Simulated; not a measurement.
# A series on the Fe3Al structure: K3Li, K3Na, K3Rb, CsK3: table of relaxed lattice constants and trends, by script

The task is a table of relaxed lattice constants and trends, for a series on the Fe3Al structure: K3Li, K3Na, K3Rb, CsK3.

All numbers are computed with an electronic-structure code, driven from Python. Level of theory: DFT LDA, plane waves, PAW.

## Step 1: Starting point

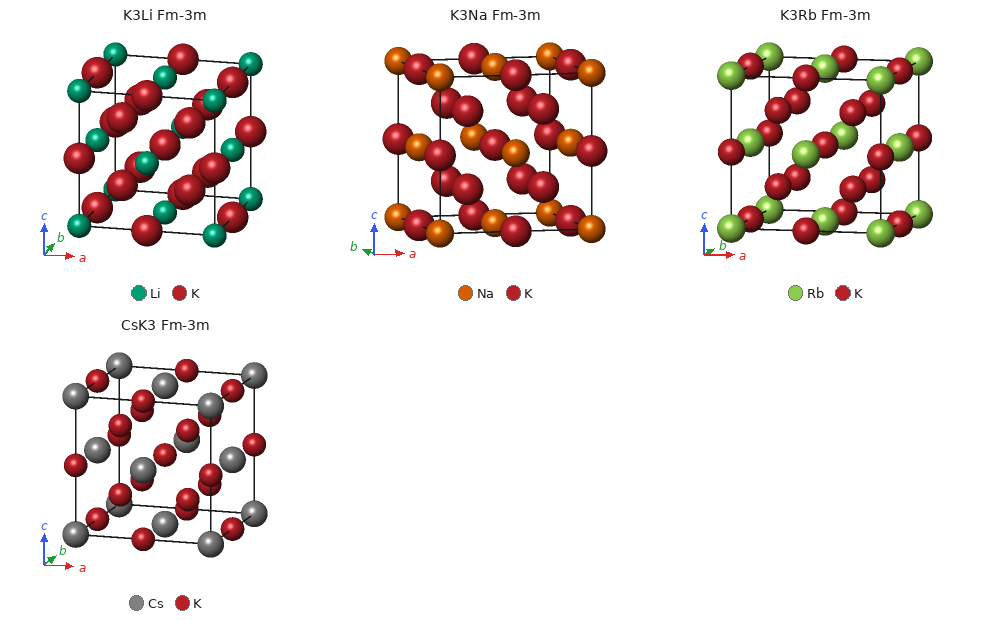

The starting structures, one conventional cell each, each at its own scale.

The script holds or builds the structure itself.

## Step 2: The code

Input file k3li.py:

```python
'''A chemical series on the Fe3Al structure: relaxed cells and their trends.'''

import csv
import warnings

import dft as az
import numpy as np

params = {
    'xc': 'LDA',
    'cutoff_ev': 520,
    'kspacing': 0.3,
    'smearing': 'fermi_dirac',
    'width_ev': 0.05,
}


def fe3al(first, second, a):
    return (
        az.Lattice.fcc(a)
        .space_group(225)
        .atom(first, (0, 0, 0))
        .atom(second, (0.5, 0.5, 0.5))
        .atom(second, (0.25, 0.25, 0.25))
        .primitive()
    )


def compute(name, crystal, relax=True):
    calc = (
        crystal.calculation()
        .functional(params['xc'])
        .basis(params['cutoff_ev'])
        .kpoints(spacing=params['kspacing'])  # the mesh must be finer for metals
        .occupations(params['smearing'], width=params['width_ev'])
        .stress()
        .band_table()
    )
    if relax:
        calc = calc.relax(force_tolerance=0.03, cell=True)
    return calc.run()

def bulk_modulus(name, outcome, step=0.015):
    # B = -V dP/dV from the pressures of two uniformly scaled cells, atoms held at their fractions
    pressure = []
    for factor in (1 - step, 1.0, 1 + step):
        cell = az.Crystal(lattice=az.Lattice.of(outcome.lattice.cell_ang * factor ** (1 / 3)))
        for site in outcome.report['lattice']['sites']:
            cell = cell.atom(site['symbol'], site['position_frac'])
        pressure.append(np.trace(compute(name, cell, relax=False).report['stress_gpa']) / 3)
    slope, bend = (pressure[0] - pressure[2]) / (2 * step), abs(pressure[0] + pressure[2] - 2 * pressure[1])
    # a jump of mesh or basis between the cells shows as a kink: no modulus then
    return float(slope) if bend < 12 * step**2 * abs(slope) + 0.15 and abs(pressure[1]) < 1.5 else float('nan')

def relaxed_twice(name, crystal):
    # the second pass draws mesh and plane waves anew for the relaxed cell
    first = compute(name, crystal)
    again = az.Crystal(lattice=az.Lattice.of(first.lattice.cell_ang))
    for site in first.report['lattice']['sites']:
        again = again.atom(site['symbol'], site['position_frac'])
    return compute(name, again)


def volume_per_atom(outcome):
    return abs(np.linalg.det(outcome.lattice.cell_ang)) / len(outcome.lattice.sites)


def main() -> None:
    # the lattice constants below are starting guesses
    warnings.simplefilter('ignore', az.DeckWarning)

    phases = {}
    phases['K3Li'] = fe3al('Li', 'K', 8.53)
    phases['K3Na'] = fe3al('Na', 'K', 9.51)
    phases['K3Rb'] = fe3al('Rb', 'K', 10.9)
    phases['CsK3'] = fe3al('Cs', 'K', 11.52)

    done = {}
    for name, crystal in phases.items():
        try:
            done[name] = relaxed_twice(name, crystal)
        except az.NonConvergedError as error:
            print(name, 'did not converge:', str(error)[:120])

    rows = [(name, (4 * len(o.lattice.sites) * volume_per_atom(o)) ** (1 / 3), volume_per_atom(o), bulk_modulus(name, o)) for name, o in done.items()]
    with open('series.csv', 'w', newline='') as handle:
        writer = csv.writer(handle)
        writer.writerow(['compound', 'a (A)', 'V (A^3/atom)', 'B (GPa)'])
        writer.writerows([round(v, 4) if isinstance(v, float) else v for v in row] for row in rows)
    print(open('series.csv').read())


if __name__ == '__main__':
    main()
```

## Step 3: The calls as engine input

The package turns the script's settings into the engine's input (first run):

```yaml
crystal:
  lattice:
    bravais: fcc
    a: 8.53
  space_group: 225
  atoms:
    - { symbol: Li, position: [0.0, 0.0, 0.0] }
    - { symbol: K, position: [0.5, 0.5, 0.5] }
    - { symbol: K, position: [0.25, 0.25, 0.25] }
  reduce_to_primitive: true
basis:
  ecutwfc: 520.0
kpoints:
  mp_grid:
    kspacing: 0.3
hamiltonian:
  xc: lda
scf:
  occupations:
    method: fermi_dirac
    width: 0.05
relax:
  f_tol: 0.03
  cell: {}
output:
  stress: true
  eigenvalues: true
```

## Step 4: Running it

Launch:

```
python k3li.py
```

What it wrote:

```text
compound,a (A),V (A^3/atom),B (GPa)
K3Li,9.3484,51.0606,5.6616
K3Na,9.595,55.2096,5.1755
K3Rb,10.2536,67.3772,4.265
CsK3,10.4981,72.3122,3.671
```

It took 2 min on 1 thread of Arm Neoverse V2, shared host; peak memory 0.64 GiB.

Lines on the test bed's own set-up are left out of the output.

## Step 5: The engine's runs

The 20 runs, in the order started:

```csv
run,kind of run,system,energy (eV/atom),final volume (Å³/atom),pressure (GPa),SCF cycles in all,CPU time (s)
1,relaxation,K3Li (4 atoms),-1172.5030,51.06,0.00,31,11
2,relaxation,K3Li (4 atoms),-1172.5018,51.06,0.05,10,4.2
3,relaxation,K3Na (4 atoms),-1488.8288,55.21,0.00,21,9.4
4,relaxation,K3Na (4 atoms),-1488.8288,55.21,0.00,11,5.3
5,relaxation,K3Rb (4 atoms),-1914.8774,67.38,0.01,25,16
6,relaxation,K3Rb (4 atoms),-1914.8774,67.38,0.01,10,6.8
7,relaxation,CsK3 (4 atoms),-2498.3992,72.31,-0.03,36,27
8,relaxation,CsK3 (4 atoms),-2498.3992,72.31,-0.03,13,7.2
9,single point,K3Li (4 atoms),-1172.5014,50.29,0.13,6,1.5
10,single point,K3Li (4 atoms),-1172.5018,51.06,0.05,6,1.7
11,single point,K3Li (4 atoms),-1172.5018,51.83,-0.04,6,1.7
12,single point,K3Na (4 atoms),-1488.8286,54.38,0.08,7,2.2
13,single point,K3Na (4 atoms),-1488.8288,55.21,0.00,7,2.2
14,single point,K3Na (4 atoms),-1488.8287,56.04,-0.07,7,2.2
15,single point,K3Rb (4 atoms),-1914.8772,66.37,0.08,6,2.5
16,single point,K3Rb (4 atoms),-1914.8774,67.38,0.01,6,2.5
17,single point,K3Rb (4 atoms),-1914.8773,68.39,-0.05,6,2.6
18,single point,CsK3 (4 atoms),-2498.3992,71.23,0.03,7,3.2
19,single point,CsK3 (4 atoms),-2498.3992,72.31,-0.03,7,3
20,single point,CsK3 (4 atoms),-2498.3989,73.40,-0.08,7,3.2
```

Energies are free energies F = E - TS of the smeared occupations. Totals carry meaning only in balanced differences at one level of theory.

## Step 6: How the relaxation of run 2 went

Step by step:

```
step  energy from step 1 (eV/cell)  largest force component (eV/Å)  pressure (GPa)  volume (Å³)
   1                        0.0000                          0.0000            0.05       204.24
   2                        0.0000                          0.0000            0.05       204.24
```

Step 1 is the start. Step 2 repeats the geometry before it on a plane-wave basis chosen anew for that cell, so its energy need not be comparable with the rows above.

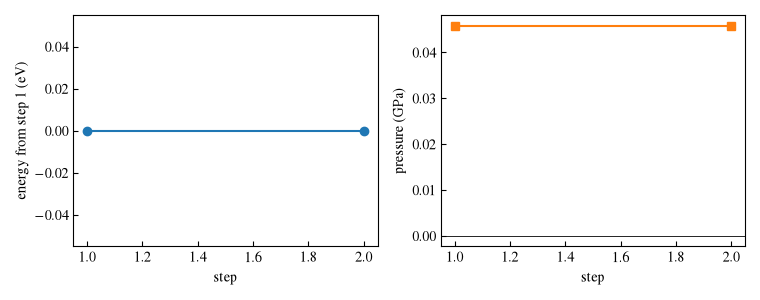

Energy and pressure along the relaxation.

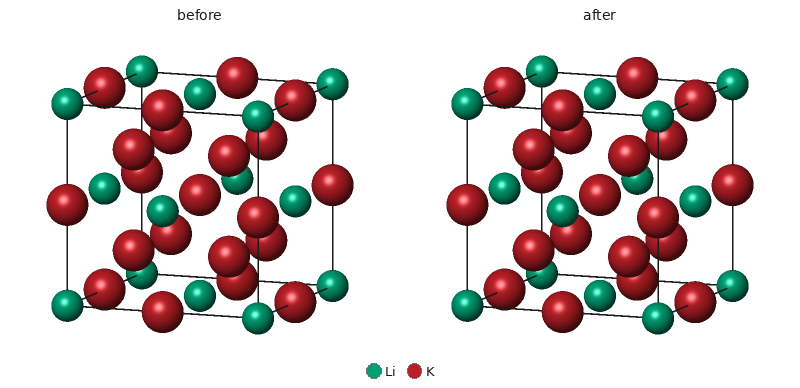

The structure before (left) and after (right) the relaxation, drawn at the same scale. The change is too small to see at this scale.

Lengths and angles in the start's conventional setting:

|  | before | after | change |
| --- | --- | --- | --- |
| a (Å) | 9.348 | 9.348 | 0.0 % |
| b (Å) | 9.348 | 9.348 | 0.0 % |
| c (Å) | 9.348 | 9.348 | 0.0 % |
| volume (Å³/atom) | 51.06 | 51.06 | 0.0 % |
| shortest distance (Å) | 4.048 | 4.048 | 0.0 % |
| space group (0.01 Å) | Fm-3m | Fm-3m | same |

Forces and stress were held to the start's 48 operations: a distortion of lower symmetry was not tested.

## Step 7: The relaxation of run 8, step by step

The steps of the relaxation:

| step | E - E(step 1) (eV/cell) | largest force component (eV/Å) | pressure (GPa) | volume (Å³) |
| --- | --- | --- | --- | --- |
| 1 | 0.0000 | 0.0000 | -0.03 | 289.25 |
| 2 | 0.0000 | 0.0000 | -0.03 | 289.25 |

Step 1 is the start. Step 2 repeats the geometry before it on a plane-wave basis chosen anew for that cell, so its energy need not be comparable with the rows above.

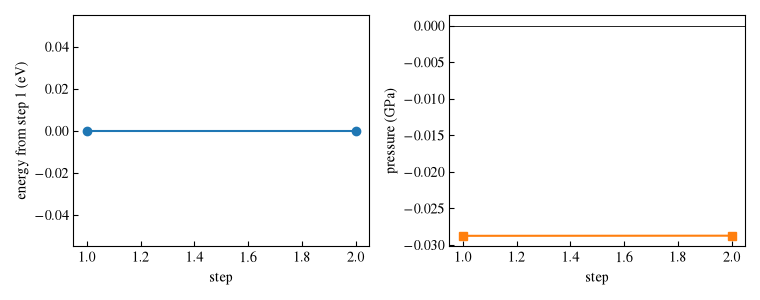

Energy and pressure along the relaxation.

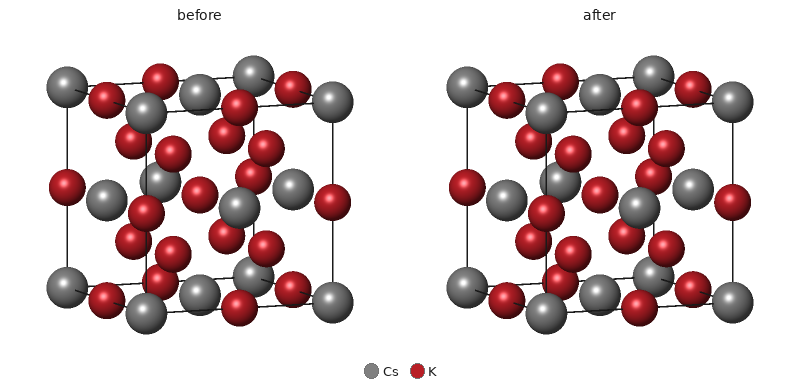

The structure before (left) and after (right) the relaxation, drawn at the same scale. The change is too small to see at this scale.

Lengths and angles in the start's conventional setting:

|  | before | after | change |
| --- | --- | --- | --- |
| a (Å) | 10.498 | 10.498 | 0.0 % |
| b (Å) | 10.498 | 10.498 | 0.0 % |
| c (Å) | 10.498 | 10.498 | 0.0 % |
| volume (Å³/atom) | 72.31 | 72.31 | 0.0 % |
| shortest distance (Å) | 4.546 | 4.546 | 0.0 % |
| space group (0.01 Å) | Fm-3m | Fm-3m | same |

Forces and stress were held to the start's 48 operations: a distortion of lower symmetry was not tested.

## Step 8: What came out

| quantity | value |
| --- | --- |
| runs compared | 20 |
| K3Li (run 1): relaxed volume, space group | 51.06 Å³/atom, Fm-3m |
| K3Li (run 2): relaxed volume, space group | 51.06 Å³/atom, Fm-3m |
| K3Na (run 3): relaxed volume, space group | 55.21 Å³/atom, Fm-3m |
| K3Na (run 4): relaxed volume, space group | 55.21 Å³/atom, Fm-3m |
| K3Rb (run 5): relaxed volume, space group | 67.38 Å³/atom, Fm-3m |
| K3Rb (run 6): relaxed volume, space group | 67.38 Å³/atom, Fm-3m |

In words: From smallest to largest: K3Li (51.06 Å³), K3Na (55.21 Å³), K3Rb (67.38 Å³) and CsK3 (72.31 Å³). The largest is 42 % above the smallest. Run 2: The relaxation took 0 moves; the largest shift is 0.000 Å. The start was already close to the minimum. Run 8: After 0 moves the largest shift is 0.000 Å. For the metals among these cells the mesh is coarse, so their volumes and pressures are rough. The bulk modulus is taken at fixed shape and positions, an upper value where these are free. Pressure is positive in compression. The cells are built on a prototype by substitution; a member may or may not take this structure in nature. Whether this is the phase that is stable at ambient conditions was not tested.
